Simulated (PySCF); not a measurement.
# C3H4FSe− (SMILES C/C=C(\F)[Se-]) at MP2/6-31G(d) (spherical functions)

Wanted: the energy of C3H4FSe−. 

Program for the calculation: PySCF 2.14.0.

9 further runs of the same task are left out: 7 that didn't finish, 2 set aside as unsound or not needed.

## Step 1: The molecule

The species is C3H4FSe− (9 atoms), meant as a singlet with charge -1. As SMILES, `C/C=C(\F)[Se-]`. The shape comes from GFN2-xTB, which is rough for such elements, and wasn't checked as a minimum.

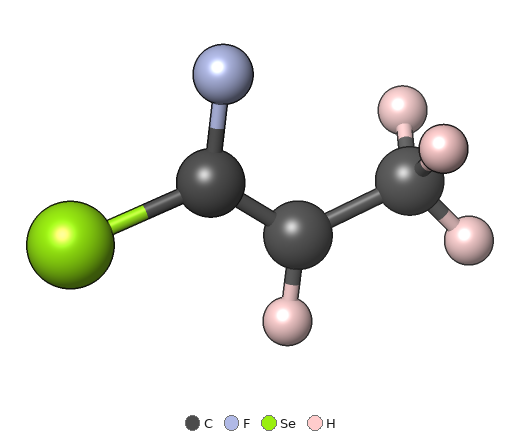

Viewed from a chosen angle; carbon dark grey, fluorine light blue, selenium green, hydrogen pink.

## Step 2: A single-point energy at MP2/6-31G(d) (spherical functions)

Input file input.py:

```python
from pyscf import gto, mp

system = gto.M(
    atom='''
C     -0.216430    -1.185010     0.147790
C     -0.274700     0.301140     0.357530
C      0.404880     1.175930    -0.377730
F      1.201460     0.700390    -1.371030
Se     0.383520     3.024330    -0.169670
H     -0.827890    -1.699820     0.887010
H      0.809230    -1.550550     0.230070
H     -0.578060    -1.452910    -0.847480
H     -0.902000     0.686510     1.143510
''',
    verbose=4,
    charge=-1,
    basis='6-31g*',
    max_memory=40,
    spin=0,
)

hf = system.RHF()
hf.conv_tol = 1e-08
hf.max_cycle = 60
hf.direct_scf_tol = 1e-10
hf.kernel()

pt = mp.MP2(hf, frozen=13).run()
e_tot = pt.e_tot
print('E(%s) = %.9f' % ('MP2', e_tot))
```

On the command line:

```console
$ OMP_NUM_THREADS=1 python input.py
```

What it wrote:

```text
PySCF version 2.14.0

[INPUT] num. atoms = 9
[INPUT] num. electrons = 66
[INPUT] charge = -1
[INPUT] spin (= nelec alpha-beta = 2S) = 0
[INPUT] symmetry False subgroup None
[INPUT] Mole.unit = angstrom
[INPUT] Symbol           X                Y                Z      unit          X                Y                Z       unit  Magmom
[INPUT]  1 C     -0.216430000000  -1.185010000000   0.147790000000 AA   -0.408993425140  -2.239344354871   0.279282623949 Bohr   0.0
[INPUT]  2 C     -0.274700000000   0.301140000000   0.357530000000 AA   -0.519107766418   0.569072125152   0.675633781316 Bohr   0.0
[INPUT]  3 C      0.404880000000   1.175930000000  -0.377730000000 AA    0.765112313314   2.222185641660  -0.713806249032 Bohr   0.0
[INPUT]  4 F      1.201460000000   0.700390000000  -1.371030000000 AA    2.270430349620   1.323545280384  -2.590871208562 Bohr   0.0
[INPUT]  5 Se     0.383520000000   3.024330000000  -0.169670000000 AA    0.724747763293   5.715155410306  -0.320629831555 Bohr   0.0
[INPUT]  6 H     -0.827890000000  -1.699820000000   0.887010000000 AA   -1.564485361266  -3.212194261058   1.676205969750 Bohr   0.0
[INPUT]  7 H      0.809230000000  -1.550550000000   0.230070000000 AA    1.529223071782  -2.930114842444   0.434769289479 Bohr   0.0
[INPUT]  8 H     -0.578060000000  -1.452910000000  -0.847480000000 AA   -1.092375083566  -2.745601983642  -1.601505096046 Bohr   0.0
[INPUT]  9 H     -0.902000000000   0.686510000000   1.143510000000 AA   -1.704532964358   1.297315881775   2.160920720701 Bohr   0.0

nuclear repulsion = 305.774384741761
number of shells = 44
number of NR pGTOs = 219
number of NR cGTOs = 96
basis = 6-31g*
ecp = {}

******** <class 'pyscf.scf.hf.RHF'> ********
method = RHF
initial guess = minao
damping factor = 0
level_shift factor = 0
DIIS = <class 'pyscf.scf.diis.CDIIS'>
diis_start_cycle = 1
diis_space = 8
diis_damp = 0
SCF conv_tol = 1e-08
SCF conv_tol_grad = None
SCF max_cycles = 60
direct_scf = True
direct_scf_tol = 1e-10
Set gradient conv threshold to 0.0001
Initial guess from minao.
init E= -2614.67492524086
  HOMO = -0.191244533975919  LUMO = 0.0921855565255481  gap/eV = 7.71253
cycle= 1 E= -2614.80334408037  delta_E= -0.128  |g|= 0.576  |ddm|= 2.83
  HOMO = -0.0409847189291002  LUMO = 0.321775203759155  gap/eV = 9.87120
cycle= 2 E= -2614.88053084834  delta_E= -0.0772  |g|= 0.33  |ddm|= 0.919
  HOMO = -0.0650643492286607  LUMO = 0.361984775831147  gap/eV = 11.62060
cycle= 3 E= -2614.902165763  delta_E= -0.0216  |g|= 0.0629  |ddm|= 0.316
  HOMO = -0.0804868938096099  LUMO = 0.35534770039338  gap/eV = 11.85966
cycle= 4 E= -2614.90377449775  delta_E= -0.00161  |g|= 0.0153  |ddm|= 0.11
  HOMO = -0.076666855662622  LUMO = 0.357508936896212  gap/eV = 11.81453
cycle= 5 E= -2614.9039167093  delta_E= -0.000142  |g|= 0.00667  |ddm|= 0.038
  HOMO = -0.0773485749319116  LUMO = 0.357649906214354  gap/eV = 11.83691
cycle= 6 E= -2614.9039376717  delta_E= -2.1e-05  |g|= 0.00257  |ddm|= 0.0123
  HOMO = -0.0775335544460818  LUMO = 0.35791241653505  gap/eV = 11.84909
cycle= 7 E= -2614.90394378478  delta_E= -6.11e-06  |g|= 0.000593  |ddm|= 0.00929
  HOMO = -0.0775952065346051  LUMO = 0.357982779980379  gap/eV = 11.85268
cycle= 8 E= -2614.90394407593  delta_E= -2.91e-07  |g|= 0.000222  |ddm|= 0.00194
  HOMO = -0.07761910811442  LUMO = 0.357993627574757  gap/eV = 11.85363
cycle= 9 E= -2614.90394410448  delta_E= -2.85e-08  |g|= 6.46e-05  |ddm|= 0.000553
  HOMO = -0.0776220801034873  LUMO = 0.357994160521126  gap/eV = 11.85372
cycle= 10 E= -2614.90394410748  delta_E= -3e-09  |g|= 2.2e-05  |ddm|= 0.000198
  HOMO = -0.0776239944118258  LUMO = 0.357995301727971  gap/eV = 11.85380
Extra cycle  E= -2614.90394410851  delta_E= -1.03e-09  |g|= 1.12e-05  |ddm|= 4.27e-05
converged SCF energy = -2614.90394410851

******** <class 'pyscf.mp.mp2.RMP2'> ********
nocc = 20, nmo = 83
frozen orbitals 13

E(RMP2) = -2615.7127685632  E_corr = -0.808824454692498
E(SCS-RMP2) = -2615.6768575681  E_corr = -0.77291345958905
E_corr(same-spin) = -0.228087560817632
E_corr(oppo-spin) = -0.580736893874866
E(MP2) = -2615.712768563
```

It took 32 s on 1 thread of Arm Neoverse N1, shared host; peak memory 0.22 GiB.

## Step 3: Results

Level: MP2/6-31G* (spherical functions), 13 core orbitals frozen.

```
                                             quantity           value
                                         total energy  -2615.71277 Eh
                  HOMO energy (Hartree–Fock orbitals)        -2.11 eV
                  LUMO energy (Hartree–Fock orbitals)         9.74 eV
HOMO–LUMO gap (to an unbound level, set by the basis)        11.85 eV
         correlation energy (13 core orbitals frozen)      -808.8 mEh
```
